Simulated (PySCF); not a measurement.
**AlO (charge −1): density, localisation and related maps**

```xyz
2

Al    0.0000    0.0000   -0.6208
O     0.0000    0.0000    1.0472
```

Level of theory: PySCF, PBE0/aug-cc-pVDZ-DK/X2C, spin-free X2C-1e, Gaussian nucleus, at a bond length of 1.668 Å.

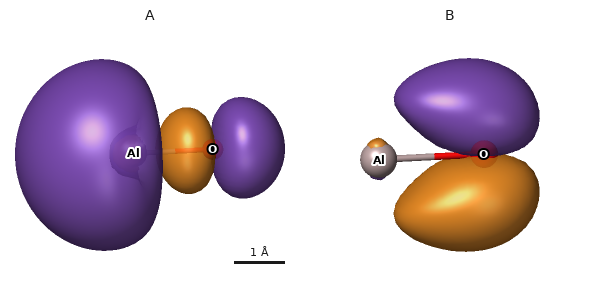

Figure 1. Two frontier orbitals, each drawn at the value that holds 80 % of its norm (orange and purple are the two phases), in no order; of a degenerate pair one member is drawn.

### Label each orbital by symmetry, say whether it is occupied, and order them by energy.

Orbital B: π, occupied, −1.44 eV; mainly on O (85 %).
Orbital A: σ, occupied, −0.66 eV; shared between the atoms (Al 70 %, O 30 %).

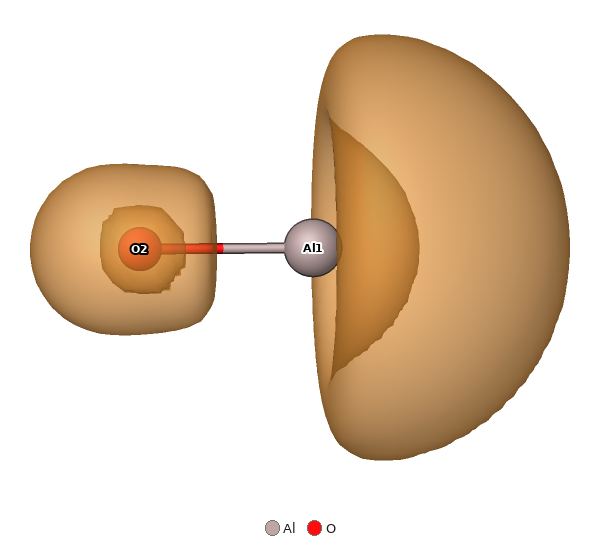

Figure 2. Isosurface of the electron localisation function at 0.75 (orange), seen from one side. Only the valence region is drawn (cores and ρ < 0.01 e/Å³ removed).

### What do the ELF domains correspond to?

At this value the surface marks out one lobe on Al, pointing away from the bonds (lone pairs) and one region wrapped around O (its valence shell). Profiles from the grid: Al–O (1.67 Å): the ELF peaks at about 0.85 in the valence shell of O, 0.6 Å from its nucleus, and is about 0.40 at the midpoint.

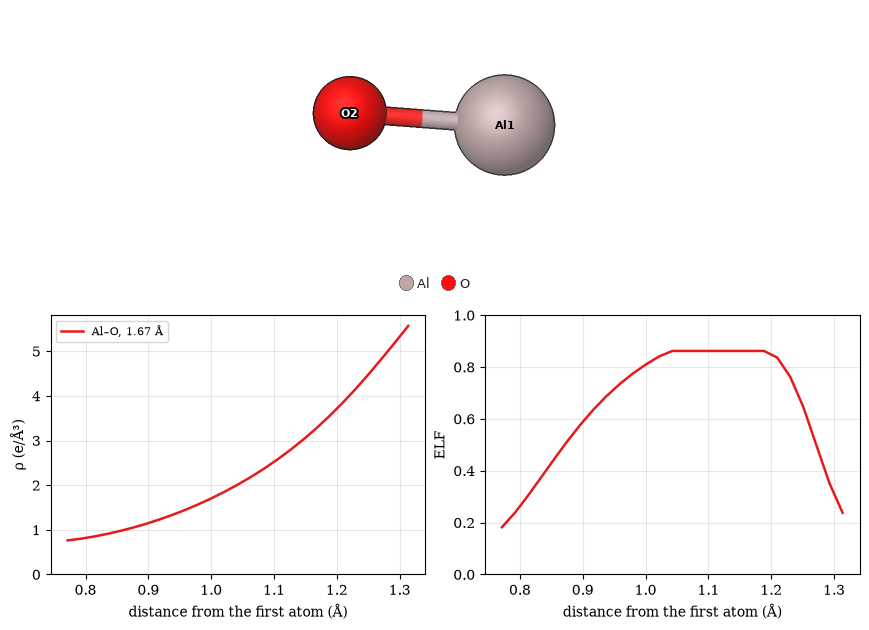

Figure 3. Electron density and ELF along straight lines between neighbouring atoms. The curves leave out the atomic cores. The structure is drawn too.

### What can be read from the curves?

Al–O (1.67 Å): the density is about 0.91 e/Å³ at the midpoint; the ELF peaks at about 0.85 in the valence shell of O, 0.6 Å from its nucleus, and is about 0.40 at the midpoint.
